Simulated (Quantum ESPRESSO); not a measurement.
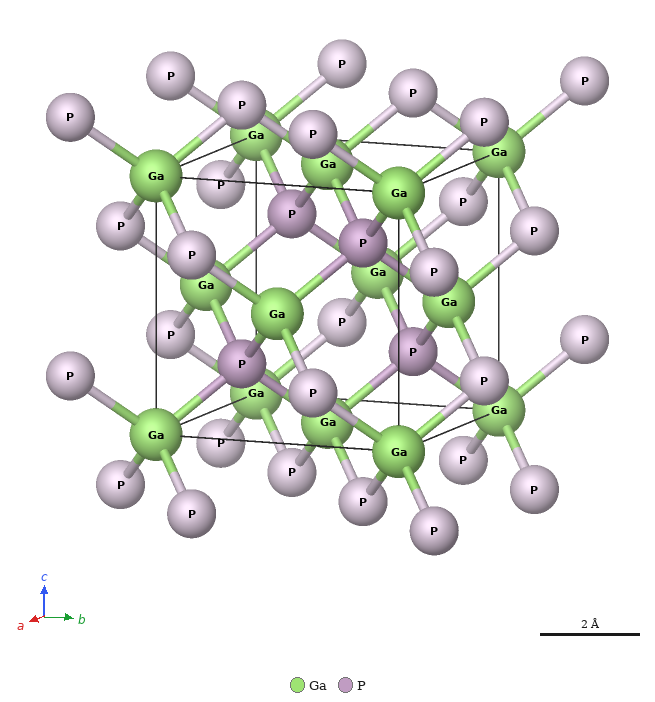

*The structure (ball-and-stick view of the cell 4 times as large as that of the calculation, set on its symmetry axes, seen slightly off an axis; neighbours outside the cell are drawn fainter).*

## GaP: single-point calculation

GaP (F-43m, 2 atoms in the cell), computed with Kohn-Sham DFT of a periodic cell, PBEsol, PseudoDojo 0.4.1 SR PBEsol standard, no spin polarisation (Quantum ESPRESSO 7.5).

## Input
```
&CONTROL
  calculation = 'scf'
  prefix = 'pwscf'
  outdir = './tmp'
  pseudo_dir = './pseudo'
  tprnfor = .true.
  tstress = .true.
  disk_io = 'nowf'
/
&SYSTEM
  ibrav = 0
  nat = 2
  ntyp = 2
  ecutwfc = 80
  nbnd = 15
  occupations = 'smearing'
  smearing = 'gaussian'
  degauss = 0.00073499
/
&ELECTRONS
  conv_thr = 4d-10
  electron_maxstep = 120
  mixing_beta = 0.5
/
ATOMIC_SPECIES
Ga    69.7230 Ga.upf
P     30.9738 P.upf
CELL_PARAMETERS angstrom
   0.0000000000    2.6656000000    2.6656000000
   2.6656000000    0.0000000000    2.6656000000
   2.6656000000    2.6656000000    0.0000000000
ATOMIC_POSITIONS crystal
Ga     0.0000000000    0.0000000000    0.0000000000
P      0.2500000000    0.2500000000    0.2500000000
K_POINTS automatic
8 8 8 0 0 0
```

Machine: 1 thread of AMD EPYC 7571, 128 GiB of memory available, shared host.

Launched with:
```bash
OMP_NUM_THREADS=1 pw.x -in pw.in > pw.out
```

## Output
```
This program is part of the open-source Quantum ESPRESSO suite
     for quantum simulation of materials; please cite
         "P. Giannozzi et al., J. Phys.:Condens. Matter 21 395502 (2009);
         "P. Giannozzi et al., J. Phys.:Condens. Matter 29 465901 (2017);
         "P. Giannozzi et al., J. Chem. Phys. 152 154105 (2020);
          URL
     in publications or presentations arising from this work. More details at

     Message from routine setup:
     using ibrav=0 with symmetry is DISCOURAGED, use correct ibrav instead

     G-vector sticks info
     --------------------
     sticks:   dense  smooth     PW     G-vecs:    dense   smooth      PW
     Sum        1123    1123    337                24693    24693    3943

     Using Slab Decomposition

     bravais-lattice index     =            0
     lattice parameter (alat)  =       7.1238  a.u.
     unit-cell volume          =     255.6298 (a.u.)^3
     number of atoms/cell      =            2
     number of atomic types    =            2
     number of electrons       =        18.00
     number of Kohn-Sham states=           15
     kinetic-energy cutoff     =      80.0000  Ry
     charge density cutoff     =     320.0000  Ry
     scf convergence threshold =      4.0E-10
     mixing beta               =       0.5000
     number of iterations used =            8  plain     mixing
     Exchange-correlation= PBESOL
                           (   1   4  10   8   0   0   0)

     celldm(1)=   7.123753  celldm(2)=   0.000000  celldm(3)=   0.000000
     celldm(4)=   0.000000  celldm(5)=   0.000000  celldm(6)=   0.000000

     crystal axes: (cart. coord. in units of alat)
               a(1) = (   0.000000   0.707107   0.707107 )
               a(2) = (   0.707107   0.000000   0.707107 )
               a(3) = (   0.707107   0.707107   0.000000 )

     reciprocal axes: (cart. coord. in units 2 pi/alat)
               b(1) = ( -0.707107  0.707107  0.707107 )
               b(2) = (  0.707107 -0.707107  0.707107 )
               b(3) = (  0.707107  0.707107 -0.707107 )

     PseudoPot. # 1 for Ga read from file:
     Ga.upf
     Pseudo is Norm-conserving + core correction, Zval = 13.0
     Generated using ONCVPSP code by D. R. Hamann
     Using radial grid of 1902 points,  6 beta functions with:
                l(1) =   0
                l(2) =   0
                l(3) =   1
                l(4) =   1
                l(5) =   2
                l(6) =   2

     PseudoPot. # 2 for P  read from file:
     P.upf
     Pseudo is Norm-conserving + core correction, Zval =  5.0
     Generated using ONCVPSP code by D. R. Hamann
     Using radial grid of 1298 points,  6 beta functions with:
                l(1) =   0
                l(2) =   0
                l(3) =   1
                l(4) =   1
                l(5) =   2
                l(6) =   2

     atomic species   valence    mass     pseudopotential
     Ga               13.00    69.72300     Ga( 1.00)
     P                 5.00    30.97380     P ( 1.00)

     24 Sym. Ops. (no inversion) found

   Cartesian axes

     site n.     atom                  positions (alat units)
         1        Ga     tau(   1) = (   0.0000000   0.0000000   0.0000000  )
         2        P      tau(   2) = (   0.3535534   0.3535534   0.3535534  )

     number of k points=    29  Gaussian smearing, width (Ry)=  0.0007
                       cart. coord. in units 2pi/alat
        k(    1) = (   0.0000000   0.0000000   0.0000000), wk =   0.0039062
        k(    2) = (   0.0883883   0.0883883  -0.0883883), wk =   0.0312500
        k(    3) = (   0.1767767   0.1767767  -0.1767767), wk =   0.0312500
        k(    4) = (   0.2651650   0.2651650  -0.2651650), wk =   0.0312500
        k(    5) = (  -0.3535534  -0.3535534   0.3535534), wk =   0.0156250
        k(    6) = (   0.1767767   0.0000000   0.0000000), wk =   0.0234375
        k(    7) = (   0.2651650   0.0883883  -0.0883883), wk =   0.0937500
        k(    8) = (   0.3535534   0.1767767  -0.1767767), wk =   0.0937500
        k(    9) = (  -0.2651650  -0.4419417   0.4419417), wk =   0.0937500
        k(   10) = (  -0.1767767  -0.3535534   0.3535534), wk =   0.0937500
        k(   11) = (  -0.0883883  -0.2651650   0.2651650), wk =   0.0937500
        k(   12) = (   0.0000000  -0.1767767   0.1767767), wk =   0.0468750
        k(   13) = (   0.3535534   0.0000000   0.0000000), wk =   0.0234375
        k(   14) = (   0.4419417   0.0883883  -0.0883883), wk =   0.0937500
        k(   15) = (  -0.1767767  -0.5303301   0.5303301), wk =   0.0937500
        k(   16) = (  -0.0883883  -0.4419417   0.4419417), wk =   0.0937500
        k(   17) = (   0.0000000  -0.3535534   0.3535534), wk =   0.0468750
        k(   18) = (   0.5303301  -0.0000000   0.0000000), wk =   0.0234375
        k(   19) = (  -0.0883883  -0.6187184   0.6187184), wk =   0.0937500
        k(   20) = (   0.0000000  -0.5303301   0.5303301), wk =   0.0468750
        k(   21) = (  -0.7071068   0.0000000   0.0000000), wk =   0.0117188
        k(   22) = (   0.3535534   0.1767767   0.0000000), wk =   0.0937500
        k(   23) = (  -0.2651650  -0.4419417   0.6187184), wk =   0.1875000
        k(   24) = (  -0.1767767  -0.3535534   0.5303301), wk =   0.0937500
        k(   25) = (  -0.1767767  -0.5303301   0.7071068), wk =   0.0937500
        k(   26) = (  -0.0883883  -0.4419417   0.6187184), wk =   0.1875000
        k(   27) = (   0.0000000  -0.3535534   0.5303301), wk =   0.0937500
        k(   28) = (  -0.7071068   0.1767767  -0.0000000), wk =   0.0468750
        k(   29) = (  -0.7071068   0.3535534   0.0000000), wk =   0.0234375

     Dense  grid:    24693 G-vectors     FFT dimensions: (  45,  45,  45)

     Initial potential from superposition of free atoms

     starting charge      17.9974, renormalised to      18.0000
     Starting wfcs are   13 randomized atomic wfcs +    2 random wfcs

     Self-consistent Calculation

     iteration #  1     ecut=    80.00 Ry     beta= 0.50
     Davidson diagonalization with overlap
     ethr =  1.00E-02,  avg # of iterations =  4.7

     Threshold (ethr) on eigenvalues was too large:
     Diagonalizing with lowered threshold

     Davidson diagonalization with overlap
     ethr =  3.94E-04,  avg # of iterations =  2.1

     total energy              =    -166.59133602 Ry
     estimated scf accuracy    <       0.07130026 Ry

     iteration #  2     ecut=    80.00 Ry     beta= 0.50
     Davidson diagonalization with overlap
     ethr =  3.96E-04,  avg # of iterations =  2.2

     total energy              =    -166.60130506 Ry
     estimated scf accuracy    <       0.00611048 Ry

     iteration #  3     ecut=    80.00 Ry     beta= 0.50
     Davidson diagonalization with overlap
     ethr =  3.39E-05,  avg # of iterations =  4.5

     total energy              =    -166.60142767 Ry
     estimated scf accuracy    <       0.00101391 Ry

     iteration #  4     ecut=    80.00 Ry     beta= 0.50
     Davidson diagonalization with overlap
     ethr =  5.63E-06,  avg # of iterations =  3.0

     total energy              =    -166.60147130 Ry
     estimated scf accuracy    <       0.00001352 Ry

     iteration #  5     ecut=    80.00 Ry     beta= 0.50
     Davidson diagonalization with overlap
     ethr =  7.51E-08,  avg # of iterations =  2.5

     total energy              =    -166.60147452 Ry
     estimated scf accuracy    <       0.00000097 Ry

     iteration #  6     ecut=    80.00 Ry     beta= 0.50
     Davidson diagonalization with overlap
     ethr =  5.40E-09,  avg # of iterations =  2.0

     total energy              =    -166.60147474 Ry
     estimated scf accuracy    <       0.00000002 Ry

     iteration #  7     ecut=    80.00 Ry     beta= 0.50
     Davidson diagonalization with overlap
     ethr =  1.14E-10,  avg # of iterations =  3.6

     total energy              =    -166.60147475 Ry
     estimated scf accuracy    <          3.3E-09 Ry

     iteration #  8     ecut=    80.00 Ry     beta= 0.50
     Davidson diagonalization with overlap
     ethr =  1.85E-11,  avg # of iterations =  2.1

     total energy              =    -166.60147475 Ry
     estimated scf accuracy    <          7.0E-09 Ry

     iteration #  9     ecut=    80.00 Ry     beta= 0.50
     Davidson diagonalization with overlap
     ethr =  1.85E-11,  avg # of iterations =  2.0

     End of self-consistent calculation

          k = 0.0000 0.0000 0.0000 (  3119 PWs)   bands (ev):

    -6.2852  -6.2852  -6.2852  -6.1634  -6.1634  -4.6181   8.4248   8.4248
     8.4248  10.7102  12.2260  12.2260  12.2260  17.3003  18.2092

          k = 0.0884 0.0884-0.0884 (  3080 PWs)   bands (ev):

    -6.3043  -6.2793  -6.2793  -6.1635  -6.1635  -4.3956   6.7508   8.1658
     8.1658  11.1461  12.6097  12.6097  12.9884  17.5375  17.5376

          k = 0.1768 0.1768-0.1768 (  3071 PWs)   bands (ev):

    -6.3442  -6.2669  -6.2669  -6.1620  -6.1620  -3.7658   4.3525   7.6890
     7.6890  10.7186  13.1347  13.1347  15.0241  17.3559  17.3560

          k = 0.2652 0.2652-0.2652 (  3085 PWs)   bands (ev):

    -6.3783  -6.2576  -6.2576  -6.1572  -6.1572  -2.8740   2.3012   7.3260
     7.3260  10.3395  13.1366  13.1366  16.5187  18.4390  18.6455

          k =-0.3536-0.3536 0.3536 (  3100 PWs)   bands (ev):

    -6.3914  -6.2547  -6.2547  -6.1541  -6.1541  -2.3047   1.3338   7.1963
     7.1963  10.2065  13.0438  13.0438  16.6236  19.6516  20.2108

          k = 0.1768 0.0000 0.0000 (  3099 PWs)   bands (ev):

    -6.3153  -6.2738  -6.2738  -6.1689  -6.1594  -4.3224   6.9037   7.6929
     7.6929  11.4449  12.1425  13.2649  13.2649  16.4387  18.4598

          k = 0.2652 0.0884-0.0884 (  3092 PWs)   bands (ev):

    -6.3461  -6.2634  -6.2607  -6.1731  -6.1557  -3.8287   5.0341   7.1590
     7.2168  11.3760  12.4835  14.0390  14.1137  16.5310  18.4485

          k = 0.3536 0.1768-0.1768 (  3083 PWs)   bands (ev):

    -6.3759  -6.2553  -6.2500  -6.1708  -6.1522  -3.0071   2.9611   6.6005
     6.8481  11.2282  12.8435  14.1079  14.8385  18.2548  19.3756

          k =-0.2652-0.4419 0.4419 (  3087 PWs)   bands (ev):

    -6.3919  -6.2519  -6.2464  -6.1631  -6.1526  -2.2248   1.5655   6.1319
     6.8471  11.1017  12.8168  13.7754  16.5475  18.5783  20.2155

          k =-0.1768-0.3536 0.3536 (  3091 PWs)   bands (ev):

    -6.3871  -6.2525  -6.2493  -6.1595  -6.1578  -2.4319   1.9027   5.9558
     7.1455  11.2032  12.9947  13.5374  16.6260  18.1695  18.9530

          k =-0.0884-0.2652 0.2652 (  3087 PWs)   bands (ev):

    -6.3632  -6.2591  -6.2573  -6.1666  -6.1579  -3.3082   3.6192   6.1529
     7.6506  11.5088  13.2939  13.3091  14.9708  16.6008  19.1295

          k = 0.0000-0.1768 0.1768 (  3080 PWs)   bands (ev):

    -6.3299  -6.2725  -6.2676  -6.1672  -6.1601  -4.0376   5.5754   6.9088
     8.1298  11.7100  12.7048  12.7662  14.1378  16.5202  17.8940

          k = 0.3536 0.0000 0.0000 (  3066 PWs)   bands (ev):

    -6.3712  -6.2456  -6.2456  -6.1851  -6.1498  -3.4845   4.6833   6.5582
     6.5582  10.4297  12.1643  15.3106  15.3106  16.4415  19.1827

          k = 0.4419 0.0884-0.0884 (  3087 PWs)   bands (ev):

    -6.3934  -6.2358  -6.2322  -6.1897  -6.1458  -2.7868   3.2888   5.7697
     6.1982  10.5853  12.0310  15.2773  15.8869  18.5829  19.9555

          k =-0.1768-0.5303 0.5303 (  3090 PWs)   bands (ev):

    -6.4022  -6.2376  -6.2271  -6.1831  -6.1476  -1.9677   1.9728   4.8727
     6.1843  10.7397  13.4314  15.1019  15.5640  19.5876  20.3100

          k =-0.0884-0.4419 0.4419 (  3095 PWs)   bands (ev):

    -6.3974  -6.2435  -6.2307  -6.1715  -6.1568  -1.8108   1.7735   4.3918
     6.5164  11.0522  14.2354  15.0608  16.0930  17.9409  18.1352

          k = 0.0000-0.3536 0.3536 (  3102 PWs)   bands (ev):

    -6.3828  -6.2498  -6.2431  -6.1656  -6.1618  -2.5438   2.7745   4.6743
     7.0970  11.6091  14.2206  14.3147  14.8189  16.6555  19.7670

          k = 0.5303-0.0000 0.0000 (  3082 PWs)   bands (ev):

    -6.4147  -6.2162  -6.2162  -6.2034  -6.1402  -2.2424   2.5461   5.7565
     5.7565   9.8350  10.7703  17.6280  17.6280  18.7014  20.2200

          k =-0.0884-0.6187 0.6187 (  3094 PWs)   bands (ev):

    -6.4212  -6.2169  -6.2099  -6.2008  -6.1403  -1.5634   1.6913   4.9469
     5.6639  10.1011  11.1622  17.5543  17.8319  20.0488  20.5369

          k = 0.0000-0.5303 0.5303 (  3100 PWs)   bands (ev):

    -6.4120  -6.2291  -6.2149  -6.1889  -6.1483  -1.3347   1.5293   4.0652
     5.9421  10.4216  13.2516  16.8428  16.8679  18.0790  18.8556

          k =-0.7071 0.0000 0.0000 (  3058 PWs)   bands (ev):

    -6.4305  -6.2114  -6.2036  -6.2036  -6.1362  -1.3062   1.2962   5.4746
     5.4746   9.7987  10.0645  19.4356  19.4356  20.1177  21.5561

          k = 0.3536 0.1768 0.0000 (  3080 PWs)   bands (ev):

    -6.3715  -6.2522  -6.2472  -6.1780  -6.1522  -3.2325   3.9249   5.7641
     7.0227  11.6927  12.6722  13.7364  15.0692  17.0849  19.7103

          k =-0.2652-0.4419 0.6187 (  3085 PWs)   bands (ev):

    -6.3901  -6.2478  -6.2359  -6.1752  -6.1524  -2.3887   2.4352   5.0927
     6.5159  11.9653  12.8231  14.1382  15.6341  18.1396  20.1917

          k =-0.1768-0.3536 0.5303 (  3086 PWs)   bands (ev):

    -6.3969  -6.2473  -6.2319  -6.1706  -6.1545  -1.8571   1.6160   4.9405
     6.2779  11.9927  12.5702  15.0132  16.4279  17.4825  20.4966

          k =-0.1768-0.5303 0.7071 (  3106 PWs)   bands (ev):

    -6.4069  -6.2305  -6.2199  -6.1920  -6.1449  -2.0669   2.3555   5.0412
     5.6633  11.1284  11.8238  15.0907  17.6047  18.6992  21.1225

          k =-0.0884-0.4419 0.6187 (  3100 PWs)   bands (ev):

    -6.4074  -6.2359  -6.2159  -6.1848  -6.1503  -1.4477   1.6681   4.3197
     5.4581  11.5591  13.3590  14.6790  16.7286  18.3361  21.0200

          k = 0.0000-0.3536 0.5303 (  3094 PWs)   bands (ev):

    -6.4003  -6.2428  -6.2213  -6.1775  -6.1554  -1.6611   1.8954   4.1502
     5.8528  12.0177  13.9721  14.0791  16.5733  17.5792  19.2977

          k =-0.7071 0.1768-0.0000 (  3106 PWs)   bands (ev):

    -6.4200  -6.2196  -6.2119  -6.1949  -6.1429  -1.2459   1.4061   4.9336
     4.9974  11.0087  11.2889  17.1341  17.2320  20.4043  20.5100

          k =-0.7071 0.3536 0.0000 (  3112 PWs)   bands (ev):

    -6.4077  -6.2374  -6.2121  -6.1831  -6.1529  -1.1830   1.5349   4.4726
     4.6159  13.0382  13.5304  14.4375  14.6306  20.5021  20.5085

     the Fermi energy is     9.3244 ev

!    total energy              =    -166.60147475 Ry
     estimated scf accuracy    <          3.1E-11 Ry
     smearing contrib. (-TS)   =      -0.00000000 Ry
     internal energy E=F+TS    =    -166.60147475 Ry

     The total energy is F=E-TS. E is the sum of the following terms:
     one-electron contribution =     -73.38201747 Ry
     hartree contribution      =      51.01140333 Ry
     xc contribution           =     -45.59428929 Ry
     ewald contribution        =     -98.63657132 Ry

     convergence has been achieved in   9 iterations

     Forces acting on atoms (cartesian axes, Ry/au):

     atom    1 type  1   force =    -0.00000000    0.00000000    0.00000000
     atom    2 type  2   force =    -0.00000000    0.00000000    0.00000000

     Total force =     0.000000     Total SCF correction =     0.000000

     Computing stress (Cartesian axis) and pressure

          total   stress  (Ry/bohr**3)                   (kbar)     P=       58.21
   0.00039571   0.00000000   0.00000000           58.21        0.00        0.00
   0.00000000   0.00039571  -0.00000000            0.00       58.21       -0.00
   0.00000000  -0.00000000   0.00039571            0.00       -0.00       58.21

=------------------------------------------------------------------------------=
   JOB DONE.
=------------------------------------------------------------------------------=
```

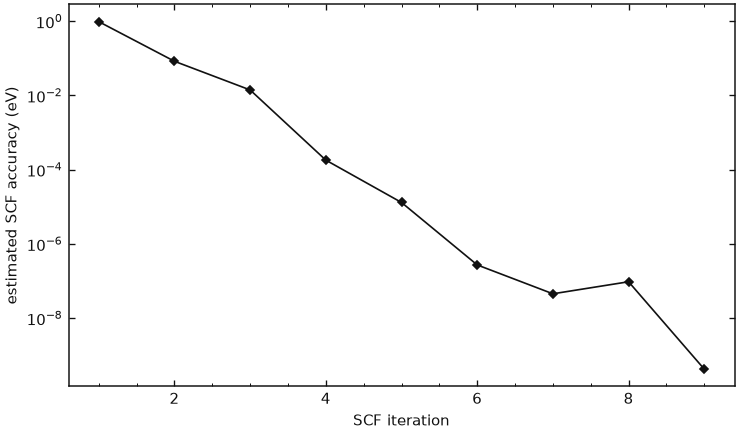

*Convergence of the self-consistent field: estimated SCF accuracy against the iteration.*

The field takes 9 iterations in all.

## Results in brief

| quantity | value |
| --- | --- |
| outcome | converged |
| space group (tolerance 0.01 Å) | F-43m (216) |
| electrons treated | 18 |
| free energy | −2266.7285 eV |
| Fermi energy | 9.324 eV |
| gap on the k-point mesh | 1.37 eV |
| pressure | 5.82 GPa |
| largest force (length of the vector) | under 0.001 eV/Å |
| wall time | 47 s |
| peak memory | 0.07 GiB |

## Remarks

The cell is under a pressure of 5.8 GPa at this level, so it is not at its equilibrium volume.
